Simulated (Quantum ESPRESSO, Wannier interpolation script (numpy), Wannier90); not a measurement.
# 1T TiS2 monolayer: spin Hall conductivity from Wannier functions, part 2 of 2

Aim: the intrinsic spin Hall conductivity of 1T TiS2 monolayer and its change with filling.

Quantum ESPRESSO and Wannier90; PBE, plane waves, spinors with spin–orbit coupling; Wannier interpolation.

So far. Step 3 (Relaxation): Over 8 geometries the lattice constant goes from 3.418 to 3.410 Å and the thickness between the outer atoms from 2.84 to 2.84 Å; the total force ends at 0.0073 eV/Å. Step 4 (Self-consistent run): The run, held to time reversal, converged; its Fermi energy lies at -0.94 eV on this program's zero.

### 8. Subspace and localisation

Level of this step: PBE plane-wave DFT on spinors with spin-orbit coupling, PseudoDojo norm-conserving fully relativistic potentials; Wannier functions (Wannier90).

Wannier90 first disentangles the subspace, then fixes the gauge.

w.win

```
num_wann = 28
num_bands = 94
exclude_bands = 1-8
dis_win_max = 20.46
dis_froz_max = 2.15
dis_num_iter = 200
dis_conv_tol = 1e-7
dis_mix_ratio = 0.8
num_iter = 200
conv_tol = 1e-6
conv_window = 4
num_print_cycles = 50
guiding_centres = true
spinors = true
spn_formatted = true
write_u_matrices = true
begin projections
f=-0.000000,-0.000000,0.500000:s;d
f=0.333333,0.666667,0.588550:s;p
f=0.666667,0.333333,0.411450:s;p
end projections
begin unit_cell_cart
ang
 3.40993726 0.00000000 0.00000000
 -1.70496863 2.95309230 0.00000000
 0.00000000 0.00000000 16.06000000
end unit_cell_cart
begin atoms_frac
Ti -0.00000000 -0.00000000 0.50000000
S 0.33333333 0.66666667 0.58854955
S 0.66666667 0.33333333 0.41145045
end atoms_frac
mp_grid = 5 5 1
begin kpoints
 0.0000000000 0.0000000000 0.0000000000
 0.0000000000 0.2000000000 0.0000000000
 0.0000000000 0.4000000000 0.0000000000
 ... (the rest of the uniform mesh)
end kpoints
```

Command:

```console
$ OMP_NUM_THREADS=1 mpirun -n 4 wannier90.x w > wannier90.out
```

What it wrote:

```text
[excerpt: banners, tables of k-points and intermediate centres left out]
                                    SYSTEM
                                    ------
                              Lattice Vectors (Ang)
                    a_1     3.409937   0.000000   0.000000
                    a_2    -1.704969   2.953092   0.000000
                    a_3     0.000000   0.000000  16.060000
                   Unit Cell Volume:     161.72194  (Ang^3)
                        Reciprocal-Space Vectors (Ang^-1)
                    b_1     1.842610   1.063832  -0.000000
                    b_2     0.000000   2.127663   0.000000
                    b_3     0.000000  -0.000000   0.391232
 *----------------------------------------------------------------------------*
 |   Site       Fractional Coordinate          Cartesian Coordinate (Ang)     |
 +----------------------------------------------------------------------------+
 | ti   1   0.00000   0.00000   0.50000   |    0.00000   0.00000   8.03000    |
 | s    1   0.33333   0.66667   0.58855   |   -0.00000   1.96873   9.45211    |
 | s    2   0.66667   0.33333   0.41145   |    1.70497   0.98436   6.60789    |
 *----------------------------------------------------------------------------*
                                ------------
                                K-POINT GRID
                                ------------
             Grid size =  5 x  5 x  1      Total points =   25
 *---------------------------------- MAIN ------------------------------------*
 |  Number of Wannier Functions               :                28             |
 |  Number of Objective Wannier Functions     :                28             |
[... cut ...]
[... further iterations ...]
    100    -0.102E-02     0.0403838878       34.1703790127       1.85  <-- CONV
    150    -0.460E-03     0.0251467179       34.1453793587       2.19  <-- CONV
    200    -0.138E-03     0.0166085466       34.1337770095       2.55  <-- CONV
 Final State
  WF centre and spread    1  (  0.000000, -0.000000, -8.030000 )     2.77530895
  WF centre and spread    2  ( -0.000000,  0.000000,  8.030000 )     2.77530895
  WF centre and spread    3  (  0.000000,  0.000000, -8.030000 )     1.08820372
  WF centre and spread    4  ( -0.000000, -0.000000,  8.030000 )     1.08820372
  WF centre and spread    5  ( -0.000000, -0.000000,  8.030000 )     1.00370208
  WF centre and spread    6  (  0.000000,  0.000000, -8.030000 )     1.00370208
  WF centre and spread    7  (  0.000000, -0.000000,  8.030000 )     1.00214138
  WF centre and spread    8  ( -0.000000,  0.000000,  8.030000 )     1.00214138
  WF centre and spread    9  (  0.000000,  0.000000,  8.030000 )     1.03804949
  WF centre and spread   10  ( -0.000000, -0.000000, -8.030000 )     1.03804949
  WF centre and spread   11  ( -0.000000, -0.000000,  8.030000 )     1.03612128
  WF centre and spread   12  (  0.000000,  0.000000, -8.030000 )     1.03612128
  WF centre and spread   13  ( -0.281574,  1.713911, -6.919985 )     1.14317414
  WF centre and spread   14  ( -0.281565,  1.713908, -6.919991 )     1.14317445
  WF centre and spread   15  ( -0.155389,  1.914965, -6.156259 )     1.13914890
  WF centre and spread   16  ( -0.155395,  1.914959, -6.156261 )     1.13914853
  WF centre and spread   17  (  0.461813,  1.808018, -6.667135 )     1.14039230
  WF centre and spread   18  (  0.461816,  1.808027, -6.667130 )     1.14039258
  WF centre and spread   19  ( -0.020550,  2.440419, -6.753922 )     1.13896539
  WF centre and spread   20  ( -0.020556,  2.440419, -6.753919 )     1.13896546
  WF centre and spread   21  (  1.986535,  1.239184,  6.919990 )     1.14317438
  WF centre and spread   22  (  1.986544,  1.239181,  6.919984 )     1.14317408
  WF centre and spread   23  (  1.860363,  1.038133,  6.156261 )     1.13914857
  WF centre and spread   24  (  1.860357,  1.038127,  6.156258 )     1.13914893
  WF centre and spread   25  (  1.243152,  1.145066,  6.667131 )     1.14039252
  WF centre and spread   26  (  1.243156,  1.145075,  6.667136 )     1.14039224
  WF centre and spread   27  (  1.725524,  0.512673,  6.753919 )     1.13896543
  WF centre and spread   28  (  1.725518,  0.512673,  6.753922 )     1.13896537
  Sum of centres and spreads ( 13.639749, 23.624738, 16.060000 )    34.13377705
         Spreads (Ang^2)       Omega I      =    29.287347079
        ================       Omega D      =     0.029059854
                               Omega OD     =     4.817370076
    Final Spread (Ang^2)       Omega Total  =    34.133777010
 Writing checkpoint file w.chk... done
 *---------------------------------------------------------------------------*
 |                               PLOTTING                                    |
 *---------------------------------------------------------------------------*
 *===========================================================================*
 *===========================================================================*
 All done: wannier90 exiting
```

Numbers from this step:

| Property | Result |
| --- | --- |
| gauge-invariant spread | 29.29 Å² |
| diagonal spread | 0.02906 Å² |
| off-diagonal spread | 4.817 Å² |
| total spread | 34.13 Å² |

### 9. Check of the interpolation

Before any sum the model is held against the path.

w.win

```
(the same file with)
geninterp = true
```

Command:

```console
$ OMP_NUM_THREADS=1 postw90.x w > geninterp.out
```

What it wrote:

```text
[excerpt: banners, tables of k-points and intermediate centres left out]
                                    SYSTEM
                                    ------
                              Lattice Vectors (Ang)
                    a_1     3.409937   0.000000   0.000000
                    a_2    -1.704969   2.953092   0.000000
                    a_3     0.000000   0.000000  16.060000
                   Unit Cell Volume:     161.72194  (Ang^3)
                        Reciprocal-Space Vectors (Ang^-1)
                    b_1     1.842610   1.063832  -0.000000
                    b_2     0.000000   2.127663   0.000000
                    b_3     0.000000  -0.000000   0.391232
 *----------------------------------------------------------------------------*
 |   Site       Fractional Coordinate          Cartesian Coordinate (Ang)     |
 +----------------------------------------------------------------------------+
 | ti   1   0.00000   0.00000   0.50000   |    0.00000   0.00000   8.03000    |
 | s    1   0.33333   0.66667   0.58855   |   -0.00000   1.96873   9.45211    |
 | s    2   0.66667   0.33333   0.41145   |    1.70497   0.98436   6.60789    |
 *----------------------------------------------------------------------------*
 *-------------------------------- POSTW90 -----------------------------------*
 |  Number of Wannier Functions               :                28             |
 |  Number of electrons per state             :                 1             |
 |  Scissor shift applied to conduction bands :             0.000             |
 |  Number of valence bands                   :       not defined             |
 |  Fermi energy (eV)                         :             0.000             |
 |  Output verbosity (1=low, 5=high)          :                 1             |
[... cut ...]
 *----------------------------------------------------------------------------*
 *----------------------------------------------------------------------------*
 *------------------------Generic Band Interpolation--------------------------*
 |  Compute Properties at given k-points      :                 T             |
 |  Calculate band gradients                  :                 F             |
 |  Write data into a single file             :                 T             |
 *----------------------------------------------------------------------------*
 *---------------------------------- K-MESH ----------------------------------*
 +----------------------------------------------------------------------------+
 |                    Distance to Nearest-Neighbour Shells                    |
 |                    ------------------------------------                    |
 |          Shell             Distance (Ang^-1)          Multiplicity         |
 |          -----             -----------------          ------------         |
 +----------------------------------------------------------------------------+
 | The b-vectors are chosen automatically                                     |
 | The following shells are used:                       1,  2                 |
 +----------------------------------------------------------------------------+
 |                        Shell   # Nearest-Neighbours                        |
 |                        -----   --------------------                        |
 |                          1               2                                 |
 |                          2               6                                 |
 +----------------------------------------------------------------------------+
 | Completeness relation is fully satisfied [Eq. (B1), PRB 56, 12847 (1997)]  |
 +----------------------------------------------------------------------------+
 |                  b_k Vectors (Ang^-1) and Weights (Ang^2)                  |
 |                  ----------------------------------------                  |
 |            No.         b_k(x)      b_k(y)      b_k(z)        w_b           |
 |            ---        --------------------------------     --------        |
 +----------------------------------------------------------------------------+
 |                           b_k Directions (Ang^-1)                          |
 |                           -----------------------                          |
 |            No.           x           y           z                         |
 |            ---        --------------------------------                     |
 +----------------------------------------------------------------------------+
 Reading restart information from file w.chk :
 written on   at 23:49:50 ... done
 *---------------------------------------------------------------------------*
 |                      Generic Band Interpolation routines                  |
 *---------------------------------------------------------------------------*
 |                                All done.                                  |
 *---------------------------------------------------------------------------*
 *===========================================================================*
 *===========================================================================*
 All done: postw90 exiting
```

Wannier model against the run's bands. The electronic bands at the labelled points (eV, zero at the Fermi level; # counts the bands kept):

| point | #9 | #10 | #11 | #12 | #13 | #14 | #15 | #16 |
| --- | --- | --- | --- | --- | --- | --- | --- | --- |
| Γ | -0.10 | -0.10 | -0.03 | -0.03 | 0.38 | 0.38 | 0.38 | 0.38 |
| M | -1.99 | -1.99 | -1.45 | -1.45 | -0.01 | -0.01 | 1.41 | 1.41 |
| K | -2.49 | -2.49 | -2.48 | -2.48 | 1.06 | 1.06 | 1.52 | 1.52 |
| Γ | -0.10 | -0.10 | -0.03 | -0.03 | 0.38 | 0.38 | 0.38 | 0.38 |

The same for DFT:

| point | #9 | #10 | #11 | #12 | #13 | #14 | #15 | #16 |
| --- | --- | --- | --- | --- | --- | --- | --- | --- |
| Γ | -0.10 | -0.10 | -0.03 | -0.03 | 0.38 | 0.38 | 0.38 | 0.38 |
| M | -2.00 | -2.00 | -1.47 | -1.47 | -0.01 | -0.01 | 1.42 | 1.42 |
| K | -2.48 | -2.48 | -2.47 | -2.47 | 1.06 | 1.06 | 1.52 | 1.52 |
| Γ | -0.10 | -0.10 | -0.03 | -0.03 | 0.38 | 0.38 | 0.38 | 0.38 |

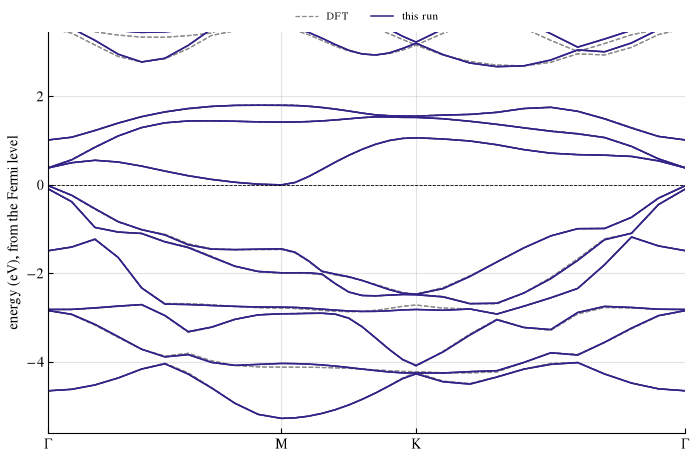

Electronic bands along the path; dashed: DFT.

Numbers from this step:

```
miss along the path near the Fermi energy, r.m.s.  : 0.0054 eV
miss along the path near the Fermi energy, largest : 0.0228 eV
```

### 10. Interpolation on dense meshes

The spin Berry curvature peaks sharply where spin–orbit coupling splits states near the Fermi energy, so the sum is repeated on finer meshes, and a temperature smooths the occupation step.

A script takes Wannier90's subspace and gauge as they are, with no iterations of its own, and reads the exact spin matrices. Pairs of states closer than 0.02 eV are damped in the spin and orbital sums (the key broadening serves the optics alone). Meshes are rounded to multiples of the Wannier mesh, and the results are averaged over the point group, which imposes its zeros and equalities. The cell holds 16.1 Å along the normal, vacuum included. Logs give S/cm of that cell; tables and results give the sheet's conductance, and components with a current or field along the normal have no meaning.

berry.in

```
seed = w
model = wannier90
reduce_mesh = true
fermi_energy = -0.87835
temperature = 300
threads = 4
meshes = 55 55 1  120 120 1  175 175 1
outer_window = -14.69 20.46
frozen_window = -14.69 2.15
broadening = 0.1
filled_bands = 16
```

Command:

```console
$ python berry.py berry.in
```

What it wrote:

```text
Wannier interpolation of Berry-phase quantities

 bands 94, functions 28, k-points 25 (5 5 1), neighbours 8
 states in the outer window: 74 to 92; frozen: 22 to 24
 subspace: Omega_I = 29.2873 A^2 [...]; least singular value of the projections 2.90e-01; [...]; share on the trial orbitals 0.9761
 total spread 34.1338 A^2
   n      centre (A)                     spread (A^2)
   1    0.0000    0.0000    8.0300     2.7753
   2    0.0000    0.0000    8.0300     2.7753
   3    0.0000    0.0000    8.0300     1.0882
   4    0.0000    0.0000    8.0300     1.0882
   5    0.0000    0.0000    8.0300     1.0037
   6    0.0000    0.0000    8.0300     1.0037
[...]
sums are averaged over 24 operations of the point group (12 with time reversal)
 model ready after 1 s

 anomalous Hall conductivity at the Fermi level (S/cm)
   mesh            T = 0: yz          zx          xy    |  T: yz          zx          xy       seconds   points summed
   55   55    1          0.0         0.0         0.0  |         0.0         0.0         0.0       1.2      3025
  120  120    1          0.0         0.0         0.0  |         0.0         0.0         0.0       0.7      1525
  175  175    1          0.0         0.0         0.0  |         0.0         0.0         0.0       1.3      3000
 mesh 55 55 1: spin Hall z:xy x:yz y:zx      -0.3       0.4       0.4; orbital    -277.9     -44.1    -476.7; Nernst   0.000   0.000   0.000
 mesh 120 120 1: spin Hall z:xy x:yz y:zx      -0.5       0.4       0.4; orbital    -278.6     -44.0    -475.5; Nernst   0.000   0.000   0.000
 mesh 175 175 1: spin Hall z:xy x:yz y:zx      -0.5       0.4       0.4; orbital    -278.6     -44.0    -475.6; Nernst   0.000   0.000   0.000
 largest part removed by the averaging on the shifted mesh 55 55 1 (noise of model and mesh): ahc 0, shc 0, ohc 16

 at the Fermi level, T = 300 K: states below 16.023, density of states 0.618 /eV a cell
[...]
plasma energies xx yy zz (eV):    0.631    0.631    0.000
[...]
spin Hall conductivity ((hbar/e) S/cm); rows current, columns field
   x         0.0        0.0        0.0
             0.0        0.0        0.4
             0.0       -0.4        0.0
   y         0.0        0.0       -0.4
             0.0        0.0        0.0
             0.4        0.0        0.0
   z         0.0       -0.5        0.0
             0.5        0.0        0.0
             0.0        0.0        0.0
 orbital (atom-centred) Hall conductivity ((hbar/e) S/cm); rows current, columns field
   x      -179.9        0.0        0.0
             0.0      179.9      -44.0
             0.0      475.6        0.0
   y         0.0      179.9       44.0
           179.9        0.0        0.0
          -475.6        0.0        0.0
   z         0.0     -278.6        0.0
           278.6        0.0        0.0
             0.0        0.0        0.0
[...]
hybrid Wannier centres of the lowest 16 bands of the model
   normal  place   least direct gap (eV)   Z2
   b3      0.0          0.401                  0

 done after 5 s
```

Wall time 5 s (4 threads); peak memory 0.19 GiB.

The coarse mesh showed a gap, so the Fermi energy was left as typed; on the dense mesh the bands cross it and the electron count is off, so these sums are not taken as properties.

This step gave:

```yaml
least_singular_value_of_the_projections: 0.2898
miss_along_the_path_near_the_fermi_energy_r_m_s: 0.0054 eV
miss_along_the_path_near_the_fermi_energy_largest: 0.0228 eV
```

### 11. Summary of results

```yaml
hall_conductivities: none obtained
```

In words: No Hall value is taken from this chain: the electron count at the typed Fermi energy is off, as told above.

[Logs and program files are shortened in this print: banners, set-up blocks, solver, clock and traceback lines can be left out without a mark of their own.]

[Logs are printed without paths, hosts, clocks, repeated set-up lines and the standing remarks that a program may print on its own settings, such as how far it seeks lower states.]

[Hosts, paths, dates, database ids (printed as entryN), source tags and the programs' standing remarks are cut or masked in the printed files.]

[Where a cell is said to come from a database of computed structures, the database is the Materials Project.]

[Lattice constants of own cells that a recipe calls measured were typed without a cited source.]

[This study's Quantum ESPRESSO runs used version 7.5.]
